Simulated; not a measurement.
**BH3O3···NH3···H2O: density, localisation and related maps**

```json
{"atom": "B", "x (Å)": "-0.0903", "y (Å)": "-0.5611", "z (Å)": "1.2854"}
{"atom": "O", "x (Å)": "0.9577", "y (Å)": "0.3545", "z (Å)": "1.3093"}
{"atom": "O", "x (Å)": "-1.3888", "y (Å)": "-0.1278", "z (Å)": "1.4236"}
{"atom": "O", "x (Å)": "0.1950", "y (Å)": "-1.8991", "z (Å)": "1.1587"}
{"atom": "H", "x (Å)": "0.0138", "y (Å)": "0.2385", "z (Å)": "-1.8056"}
{"atom": "N", "x (Å)": "-0.6526", "y (Å)": "-0.5402", "z (Å)": "-1.9505"}
{"atom": "H", "x (Å)": "1.1505", "y (Å)": "1.5197", "z (Å)": "-0.2405"}
{"atom": "O", "x (Å)": "1.2137", "y (Å)": "1.9025", "z (Å)": "-1.1457"}
{"atom": "H", "x (Å)": "1.8209", "y (Å)": "-0.1013", "z (Å)": "1.2651"}
{"atom": "H", "x (Å)": "-1.4483", "y (Å)": "0.8357", "z (Å)": "1.5582"}
{"atom": "H", "x (Å)": "-0.6124", "y (Å)": "-2.4458", "z (Å)": "1.1749"}
{"atom": "H", "x (Å)": "-0.1951", "y (Å)": "-1.3730", "z (Å)": "-1.5525"}
{"atom": "H", "x (Å)": "-1.4456", "y (Å)": "-0.3529", "z (Å)": "-1.3199"}
{"atom": "H", "x (Å)": "0.4816", "y (Å)": "2.5502", "z (Å)": "-1.1608"}
```

Method: RKS BLYP/def2-SVP.

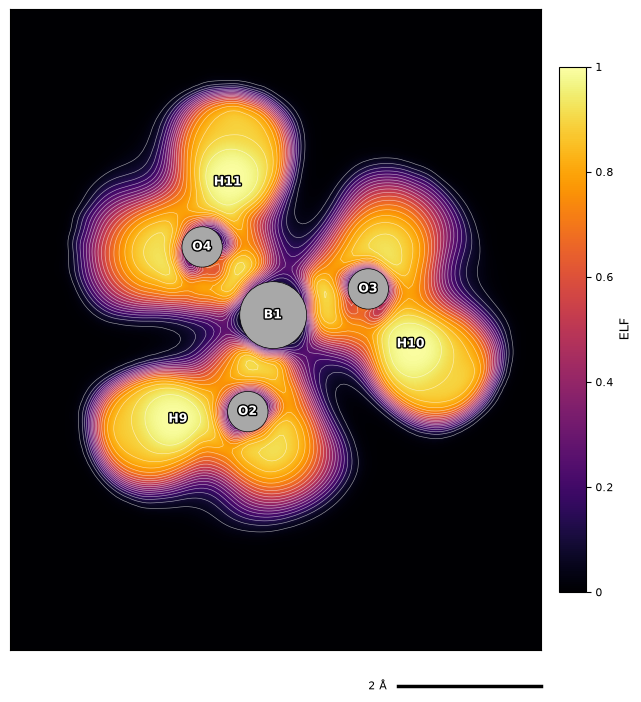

Figure 1. Electron localisation function on the plane of atoms O3, B1 and O4. Grey discs cover the atomic cores.

**What do the fields say about this system?**

The plane passes through B, O and H nuclei.
B–O (1.37 Å): the ELF peaks at about 0.90 between the atoms: a polar covalent bond.
O–H (0.97 Å): the ELF climbs to about 1 towards the hydrogen, as it does in any bond to H: a covalent bond by its length.
The ELF also peaks beside O2, O4 and O3, away from the bonds: lone-pair regions.

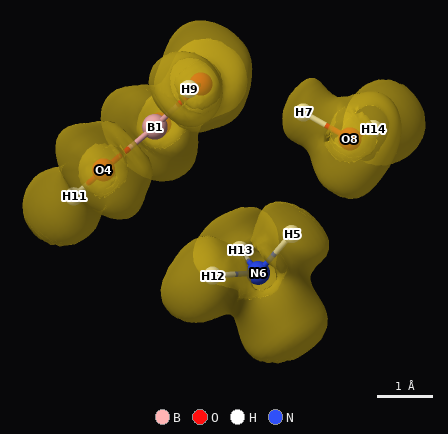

Figure 2. Isosurface of the electron localisation function at 0.75 (yellow), seen at a tilt. Core shells and regions of very low density are left out.

**Identify the bonds, lone pairs and shells in this picture.**

The surface consists of one joined region spread over several atoms (H, N), in which their bonds and any lone pairs are merged and four joined regions spread over several atoms (H, O), in which their bonds and any lone pairs are merged. Along the contacts the grid gives the following. O2···H7 (1.95 Å): the ELF dips to about 0.10 between them: a closed-shell contact with the geometry of a hydrogen bond.

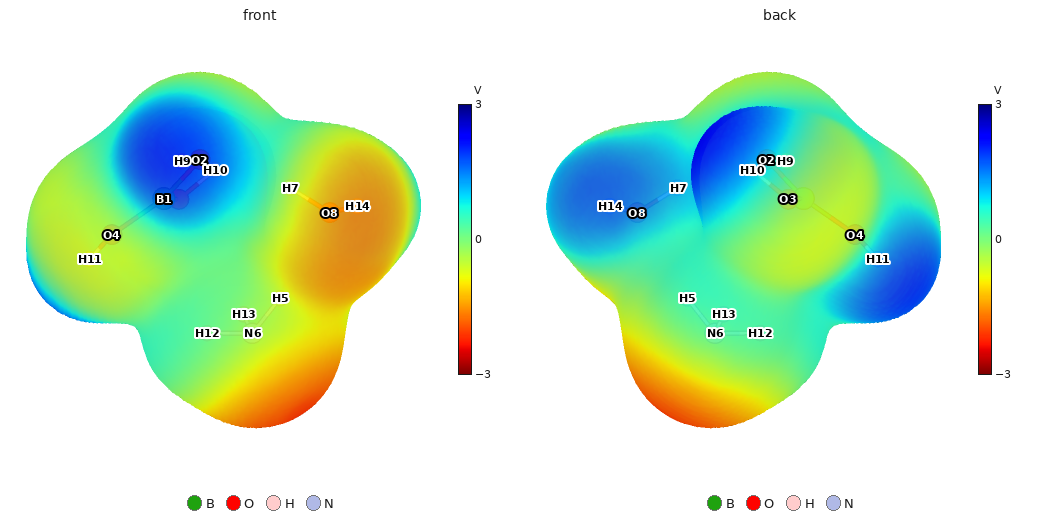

Figure 3. The electrostatic potential painted on the density surface at 0.001 e/bohr³, seen from the front and from behind; the colour scale runs from red (negative) to blue (positive).

**Describe the electrostatic potential map.**

The most negative region (about −2.1 V) lies over N6, the most positive (about +2.2 V) over H10. N6 is a likely acceptor of a hydrogen bond.

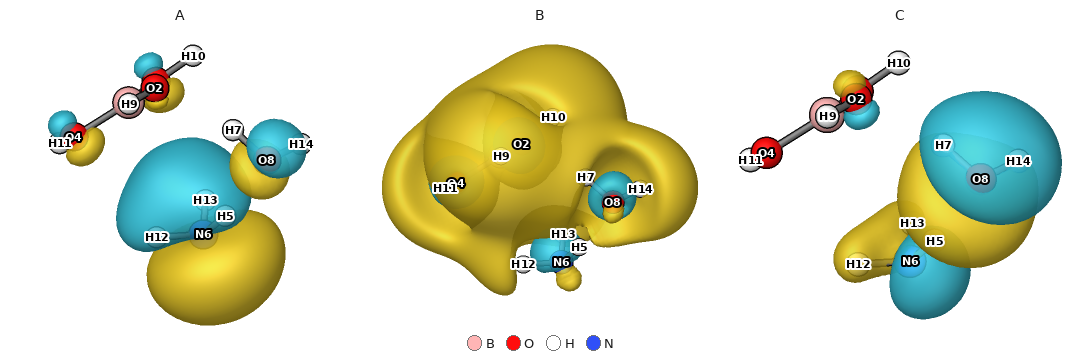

Figure 4. Three frontier orbitals at ±0.05 Å⁻³ᐟ² (yellow and cyan are the two phases), in no order.

**Order the three orbitals by energy and name them.**

C is the HOMO−1 (−6.39 eV). Its weight (Hirshfeld) is mainly on O8 (about 80 %); largely a lone pair of O8. A is the HOMO (−5.01 eV). It lies mainly on N6 (about 80 %); largely a lone pair of N6. B is the LUMO (−0.36 eV). Its weight (Hirshfeld) is mainly on H10 (about 15 %), B1 (about 15 %), H9 (about 10 %), O3 (about 10 %), H11 (about 10 %) and O2 (about 10 %).

**What is the HOMO–LUMO gap?**

4.65 eV between the orbital energies.

Cost: the BLYP/def2-SVP relaxation behind this (14 atoms in its input) took 17 s (wall time) on 4 threads of Arm Neoverse N1, with a peak memory of 0.17 GiB. Command: `dft run input.yaml --threads 4 --pin off --max-ram 5120MiB --backend cpu --events-out ev --progress --plain --runs-dir out`. The host was shared with other jobs. The program was a development build.
